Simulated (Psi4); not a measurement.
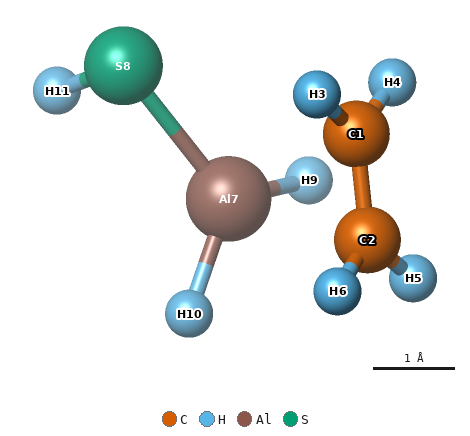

Fig. 1: The input geometry (ball-and-stick view, seen at a tilt; atoms are numbered from 1 in the order of the input). Sticks mark near contacts. Bond lengths as drawn: Al–H 1.54 Å, Al–S 2.20 Å, C–C 1.33 Å, C–H 1.08 Å and H–S 1.33 Å.

## Run report: C$_{2}$H$_{7}$AlS, interaction calculation (part 1 of 3)

System: C$_{2}$H$_{7}$AlS.
Method: TPSS/def2-SVPD, RKS (Psi4 1.11).

The geometry comes from this level: GFN2-xTB.

What the program printed:
```
Psi4 1.11 release

  //>>>>>>>>>>>>>>>>>>>>>>>>>>>>>>>>>>>//
  //   ManyBody Setup: N-Body Levels 2 //
  //<<<<<<<<<<<<<<<<<<<<<<<<<<<<<<<<<<<//

    Model chemistry "(auto)" (§A):          5
        Number of 1-body computations:      4 (nocp: 2, cp: 2, vmfc_compute: 4)
        Number of 2-body computations:      1 (nocp: 1, cp: 1, vmfc_compute: 1)

    -----------------------------------------------------------------------
                               Psi4 1.11 release

    h
    h
    h

    -----------------------------------------------------------------------

    Memory:     1.5 GiB
    Threads:    1
                ecpint, einsums, f̶o̶r̶t̶e̶, gauxc, gcp, g̶d̶m̶a̶, geometric, g̶p̶u̶_̶d̶f̶c̶c̶,
                i̶n̶t̶e̶g̶r̶a̶t̶o̶r̶x̶x̶, i̶p̶i̶, libefp, m̶d̶i̶, m̶p̶2̶d̶, m̶r̶c̶c̶, ooo,
                o̶p̶e̶n̶f̶e̶r̶m̶i̶o̶n̶p̶s̶i̶4̶, pcmsolver, p̶s̶i̶4̶f̶o̶c̶k̶c̶i̶, p̶s̶i̶x̶a̶s̶,
                p̶y̶e̶i̶n̶s̶u̶m̶s̶, r̶e̶s̶p̶, s̶i̶m̶i̶n̶t̶, s̶n̶s̶m̶p̶2̶,
                v̶2̶r̶d̶m̶_̶c̶a̶s̶s̶c̶f̶

   => Loading Basis Set <=

    Name: DEF2-SVPD
    Role: ORBITAL
    Keyword: BASIS

         ---------------------------------------------------------
                                   SCF
                              RKS Reference
                        1 Threads,   1525 MiB Core
         ---------------------------------------------------------

  ==> Geometry <==

    Molecular point group: c1
    Full point group: C1

    Geometry (in Bohr), charge = 0, multiplicity = 1:

       Center              X                  Y                   Z               Mass
    ------------   -----------------  -----------------  -----------------  -----------------
         C           -1.803781381272    -1.978014130039    -0.005310130413    12.000000000000
         C           -2.940527234780     0.248064348489    -0.292794165878    12.000000000000
         H           -1.807995470532    -2.974353332426     1.775548872958     1.007825032230
         H           -0.956692748274    -2.961181941331    -1.588598267366     1.007825032230
         H           -3.067214474231     1.156021059988    -2.121671110097     1.007825032230
         H           -3.920576997965     1.166584629029     1.242003598696     1.007825032230

  Running in c1 symmetry.

  Rotational constants: A =      0.85673  B =      0.30955  C =      0.24953 [cm^-1]
  Rotational constants: A =  25684.18685  B =   9280.15263  C =   7480.78717 [MHz]
  Nuclear repulsion =   33.417818478766179

  Charge       = 0
  Multiplicity = 1
  Electrons    = 16
  Nalpha       = 8
  Nbeta        = 8

  ==> Algorithm <==

  SCF Algorithm Type is DF.
  DIIS enabled.
  MOM disabled.
  Fractional occupation disabled.
  Guess Type is SAD.
  Energy threshold   = 1.00e-06
  Density threshold  = 1.00e-06
  Integral threshold = 1.00e-12

  ==> Primary Basis <==

  Basis Set: DEF2-SVPD
    Blend: DEF2-SVPD
    Number of shells: 32
    Number of basis functions: 72
    Number of Cartesian functions: 76
    Spherical Harmonics?: true
    Max angular momentum: 2

  ==> DFT Potential <==

   => LibXC <=

    Version 7.1.2

   => Composite Functional: TPSS <=

    TPSS Meta-GGA XC Functional

    Deriv               =              1
    GGA                 =           TRUE
    Meta                =           TRUE

    Exchange Hybrid     =          FALSE
    MP2 Hybrid          =          FALSE

   => Exchange Functionals <=

    1.0000   XC_MGGA_X_TPSS

   => Correlation Functionals <=

    1.0000   XC_MGGA_C_TPSS

   => LibXC Density Thresholds  <==

    XC_MGGA_C_TPSS:  1.00E-15
    XC_MGGA_X_TPSS:  1.00E-15

   => Molecular Quadrature <=

    Radial Scheme          =       TREUTLER
    Pruning Scheme         =           NONE
    Nuclear Scheme         =       TREUTLER

    Blocking Scheme        =         OCTREE
    BS radius alpha        =              1
    Pruning alpha          =              1
    Radial Points          =             75
    Spherical Points       =            302
    Total Points           =         131152
    Total Blocks           =           1069
    Max Points             =            256
    Max Functions          =             72
    Weights Tolerance      =       1.00E-15

   => Loading Basis Set <=

    Name: (DEF2-SVPD AUX)
    Role: JKFIT
    Keyword: DF_BASIS_SCF

  ==> Integral Setup <==

  DFHelper Memory: AOs need 0.010 GiB; user supplied 0.447 GiB.
  SCF_SUBTYPE=INCORE selected. In-core MEM_DF algorithm will be used.
  Using in-core AOs.

  ==> MemDFJK: Density-Fitted J/K Matrices <==

    J tasked:                   Yes
    K tasked:                    No
    wK tasked:                   No
    Memory [MiB]:               457
    Algorithm:                 Core
    Schwarz Cutoff:           1E-12
    Mask sparsity (%):       0.0000
    Fitting Condition:        1E-10

   => Auxiliary Basis Set <=

  Basis Set: (DEF2-SVPD AUX)
    Blend: DEF2-UNIVERSAL-JKFIT
    Number of shells: 74
    Number of basis functions: 222
    Number of Cartesian functions: 258
    Spherical Harmonics?: true
    Max angular momentum: 4

  Cached 100.0% of DFT collocation blocks in 0.671 [GiB].

  Minimum eigenvalue in the overlap matrix is 8.6806230423E-05.
  Reciprocal condition number of the overlap matrix is 1.0884595939E-05.
    Using symmetric orthogonalization.

  ==> Pre-Iterations <==

  SCF Guess: Superposition of Atomic Densities via on-the-fly atomic UHF (no occupation information).

   -------------------------
    Irrep   Nso     Nmo
   -------------------------
     A         72      72
   -------------------------
    Total      72      72
   -------------------------

  ==> Iterations <==

                           Total Energy        Delta E     RMS |[F,P]|

   @DF-RKS iter SAD:   -78.05699990777671   -7.80570e+01   0.00000e+00
   @DF-RKS iter   1:   -78.29629533028570   -2.39295e-01   9.14156e-03 ADIIS/DIIS
   @DF-RKS iter   2:   -78.08168141389139    2.14614e-01   1.20676e-02 ADIIS/DIIS
   @DF-RKS iter   3:   -78.54859983283217   -4.66918e-01   3.08756e-04 ADIIS/DIIS
   @DF-RKS iter   4:   -78.54884733405163   -2.47501e-04   8.81928e-05 DIIS
   @DF-RKS iter   5:   -78.54886689337512   -1.95593e-05   2.28767e-05 DIIS
   @DF-RKS iter   6:   -78.54886558201633    1.31136e-06   3.09626e-05 DIIS
   @DF-RKS iter   7:   -78.54886844888662   -2.86687e-06   1.99515e-06 DIIS
   @DF-RKS iter   8:   -78.54886846080929   -1.19227e-08   3.05217e-07 DIIS
  Energy and wave function converged.

  ==> Post-Iterations <==

   Electrons on quadrature grid:
      Ntotal   =   15.9999973512 ; deviation = -2.649e-06

    Orbital Energies [Eh]
    ---------------------

    Doubly Occupied:

       1A    -10.002835     2A    -10.002181     3A     -0.698662
       4A     -0.532331     5A     -0.428778     6A     -0.380528
       7A     -0.321297     8A     -0.246952

    Virtual:

       9A     -0.027531    10A      0.028316    11A      0.048881
      12A      0.081224    13A      0.122137    14A      0.138563
      15A      0.155606    16A      0.165948    17A      0.175620
      18A      0.186382    19A      0.201598    20A      0.242798
      21A      0.249514    22A      0.257920    23A      0.312192
      24A      0.332905    25A      0.348114    26A      0.349407
      27A      0.352223    28A      0.397804    29A      0.417509
      30A      0.426726    31A      0.431666    32A      0.436052
      33A      0.440159    34A      0.460815    35A      0.492049
      36A      0.566583    37A      0.570219    38A      0.623380
      39A      0.692998    40A      0.718471    41A      0.861729
      42A      0.862693    43A      0.902879    44A      0.953370
      45A      0.988226    46A      1.073239    47A      1.075274
      48A      1.075655    49A      1.196826    50A      1.294504
      51A      1.385335    52A      1.390626    53A      1.565275
      54A      1.736008    55A      1.741616    56A      1.750394
      57A      1.875910    58A      1.904042    59A      1.914482
      60A      1.916988    61A      1.929701    62A      2.141840
      63A      2.298910    64A      2.329835    65A      2.424126
      66A      2.453384    67A      2.506944    68A      2.782327
      69A      2.873483    70A      2.915568    71A      3.190384
      72A      3.445091

    Final Occupation by Irrep:
              A
    DOCC [     8 ]
    NA   [     8 ]
    NB   [     8 ]

  @DF-RKS Final Energy:   -78.54886846080929

   => Energetics <=

    Nuclear Repulsion Energy =             33.4178184787661792
    One-Electron Energy =                -170.2548557284185904
    Two-Electron Energy =                  70.5902867927516127
    DFT Exchange-Correlation Energy =     -12.3021180039084843
    Empirical Dispersion Energy =           0.0000000000000000
    VV10 Nonlocal Energy =                  0.0000000000000000
    Total Energy =                        -78.5488684608092882

Computation Completed

Properties will be evaluated at   0.000000,   0.000000,   0.000000 [a0]

Properties computed using the SCF density matrix

 Multipole Moments:

 ------------------------------------------------------------------------------------
     Multipole            Electronic (a.u.)      Nuclear  (a.u.)        Total (a.u.)
 ------------------------------------------------------------------------------------

 L = 1.  Multiply by 2.5417464519 to convert [e a0] to [Debye]
 Dipole X            :         38.1803536          -38.2183314           -0.0379778
 Dipole Y            :         13.9719845          -13.9926283           -0.0206438
 Dipole Z            :          2.4725552           -2.4813427           -0.0087874
 Magnitude           :                                                    0.0441100

 ------------------------------------------------------------------------------------

	total time  =          9 seconds =       0.15 minutes

    Psi4 run time: 0:00:09.00

    -----------------------------------------------------------------------
                               Psi4 1.11 release

    h
    h
    h

    -----------------------------------------------------------------------

    Memory:     1.5 GiB
    Threads:    1
                ecpint, einsums, f̶o̶r̶t̶e̶, gauxc, gcp, g̶d̶m̶a̶, geometric, g̶p̶u̶_̶d̶f̶c̶c̶,
                i̶n̶t̶e̶g̶r̶a̶t̶o̶r̶x̶x̶, i̶p̶i̶, libefp, m̶d̶i̶, m̶p̶2̶d̶, m̶r̶c̶c̶, ooo,
                o̶p̶e̶n̶f̶e̶r̶m̶i̶o̶n̶p̶s̶i̶4̶, pcmsolver, p̶s̶i̶4̶f̶o̶c̶k̶c̶i̶, p̶s̶i̶x̶a̶s̶,
                p̶y̶e̶i̶n̶s̶u̶m̶s̶, r̶e̶s̶p̶, s̶i̶m̶i̶n̶t̶, s̶n̶s̶m̶p̶2̶,
                v̶2̶r̶d̶m̶_̶c̶a̶s̶s̶c̶f̶

  ==> Geometry <==

    Molecular point group: c1
    Full point group: C1

    Geometry (in Bohr), charge = 0, multiplicity = 1:

       Center              X                  Y                   Z               Mass
    ------------   -----------------  -----------------  -----------------  -----------------
         AL           1.724337294958     1.282443737781    -0.397730657625    26.981538530000
         S            3.932746834213    -1.129338127096     2.162564783451    31.972071174400
         H            2.055814154624     0.903345779753    -3.270360032717     1.007825032230
         H            0.876776230429     3.891172859453     0.593581873268     1.007825032230
         H            5.907094895569     0.395255116401     1.902784132985     1.007825032230

  Running in c1 symmetry.

  Rotational constants: A =      0.44857  B =      0.07885  C =      0.06902 [cm^-1]
  Rotational constants: A =  13447.78507  B =   2363.98984  C =   2069.31435 [MHz]
  Nuclear repulsion =   73.821692446296822

  Charge       = 0
  Multiplicity = 1
  Electrons    = 32
  Nalpha       = 16
  Nbeta        = 16

  ==> Primary Basis <==

  Basis Set: DEF2-SVPD
    Blend: DEF2-SVPD
    Number of shells: 33
    Number of basis functions: 75
    Number of Cartesian functions: 79
    Spherical Harmonics?: true
    Max angular momentum: 2

   => Molecular Quadrature <=

    Radial Scheme          =       TREUTLER
    Pruning Scheme         =           NONE
    Nuclear Scheme         =       TREUTLER

    Blocking Scheme        =         OCTREE
    BS radius alpha        =              1
    Pruning alpha          =              1
    Radial Points          =             75
    Spherical Points       =            302
    Total Points           =         110000
    Total Blocks           =            892
    Max Points             =            256
    Max Functions          =             74
    Weights Tolerance      =       1.00E-15

  ==> Integral Setup <==

  DFHelper Memory: AOs need 0.015 GiB; user supplied 0.584 GiB.
  SCF_SUBTYPE=INCORE selected. In-core MEM_DF algorithm will be used.
  Using in-core AOs.

  ==> MemDFJK: Density-Fitted J/K Matrices <==

    J tasked:                   Yes
    K tasked:                    No
    wK tasked:                   No
    Memory [MiB]:               598
    Algorithm:                 Core
    Schwarz Cutoff:           1E-12
    Mask sparsity (%):       0.2844
    Fitting Condition:        1E-10

   => Auxiliary Basis Set <=

  Basis Set: (DEF2-SVPD AUX)
    Blend: DEF2-UNIVERSAL-JKFIT
    Number of shells: 94
    Number of basis functions: 310
    Number of Cartesian functions: 370
    Spherical Harmonics?: true
    Max angular momentum: 4

  Cached 100.0% of DFT collocation blocks in 0.533 [GiB].

  Minimum eigenvalue in the overlap matrix is 2.4790219020E-03.
  Reciprocal condition number of the overlap matrix is 3.9990003814E-04.
    Using symmetric orthogonalization.

  ==> Pre-Iterations <==

  SCF Guess: Superposition of Atomic Densities via on-the-fly atomic UHF (no occupation information).

   -------------------------
    Irrep   Nso     Nmo
   -------------------------
     A         75      75
   -------------------------
    Total      75      75
   -------------------------

  ==> Iterations <==

                           Total Energy        Delta E     RMS |[F,P]|

   @DF-RKS iter SAD:  -641.96695068994529   -6.41967e+02   0.00000e+00
   @DF-RKS iter   1:  -642.19740819497417   -2.30458e-01   4.87322e-03 ADIIS/DIIS
   @DF-RKS iter   2:  -642.19155301767705    5.85518e-03   5.07383e-03 ADIIS/DIIS
   @DF-RKS iter   3:  -642.28306065915285   -9.15076e-02   7.91005e-04 ADIIS/DIIS
   @DF-RKS iter   4:  -642.28592634829499   -2.86569e-03   2.36204e-04 ADIIS/DIIS
   @DF-RKS iter   5:  -642.28616988927934   -2.43541e-04   4.48346e-05 DIIS
   @DF-RKS iter   6:  -642.28617957369761   -9.68442e-06   4.54391e-06 DIIS
   @DF-RKS iter   7:  -642.28617967691787   -1.03220e-07   9.55591e-07 DIIS
  Energy and wave function converged.

  ==> Post-Iterations <==

   Electrons on quadrature grid:
      Ntotal   =   31.9999994675 ; deviation = -5.325e-07

    Final Occupation by Irrep:
              A
    DOCC [    16 ]
    NA   [    16 ]
    NB   [    16 ]

  @DF-RKS Final Energy:  -642.28617967691787

   => Energetics <=

    Nuclear Repulsion Energy =             73.8216924462968223
    One-Electron Energy =               -1035.4954869257157952
    Two-Electron Energy =                 364.8884262328476780
    DFT Exchange-Correlation Energy =     -45.5008114303465661
    Empirical Dispersion Energy =           0.0000000000000000
    VV10 Nonlocal Energy =                  0.0000000000000000
    Total Energy =                       -642.2861796769178682

Computation Completed

Properties will be evaluated at   0.000000,   0.000000,   0.000000 [a0]

Properties computed using the SCF density matrix

 Multipole Moments:

 ------------------------------------------------------------------------------------
     Multipole            Electronic (a.u.)      Nuclear  (a.u.)        Total (a.u.)
 ------------------------------------------------------------------------------------

 L = 1.  Multiply by 2.5417464519 to convert [e a0] to [Debye]
 Dipole X            :        -94.5023832           94.1800195           -0.3223638
 Dipole Y            :         -3.6080120            3.7921323            0.1841203
 Dipole Z            :        -28.8741943           28.6565440           -0.2176503
 Magnitude           :                                                    0.4303375

 ------------------------------------------------------------------------------------

	total time  =          6 seconds =       0.10 minutes

    Psi4 run time: 0:00:05.93

    -----------------------------------------------------------------------
                               Psi4 1.11 release

    h
    h
    h

    -----------------------------------------------------------------------

    Memory:     1.5 GiB
    Threads:    1
                ecpint, einsums, f̶o̶r̶t̶e̶, gauxc, gcp, g̶d̶m̶a̶, geometric, g̶p̶u̶_̶d̶f̶c̶c̶,
                i̶n̶t̶e̶g̶r̶a̶t̶o̶r̶x̶x̶, i̶p̶i̶, libefp, m̶d̶i̶, m̶p̶2̶d̶, m̶r̶c̶c̶, ooo,
                o̶p̶e̶n̶f̶e̶r̶m̶i̶o̶n̶p̶s̶i̶4̶, pcmsolver, p̶s̶i̶4̶f̶o̶c̶k̶c̶i̶, p̶s̶i̶x̶a̶s̶,
                p̶y̶e̶i̶n̶s̶u̶m̶s̶, r̶e̶s̶p̶, s̶i̶m̶i̶n̶t̶, s̶n̶s̶m̶p̶2̶,
                v̶2̶r̶d̶m̶_̶c̶a̶s̶s̶c̶f̶

  ==> Geometry <==

    Molecular point group: c1
    Full point group: C1

    Geometry (in Bohr), charge = 0, multiplicity = 1:
```

Timing: the Psi4 run behind this (11 atoms in its input) took 1.9 min on one thread of AMD EPYC 7B13 (Zen 3). Launch command: `psi4 -i c2h7als.inp -o c2h7als.out -n 1`. The host was shared with other jobs.
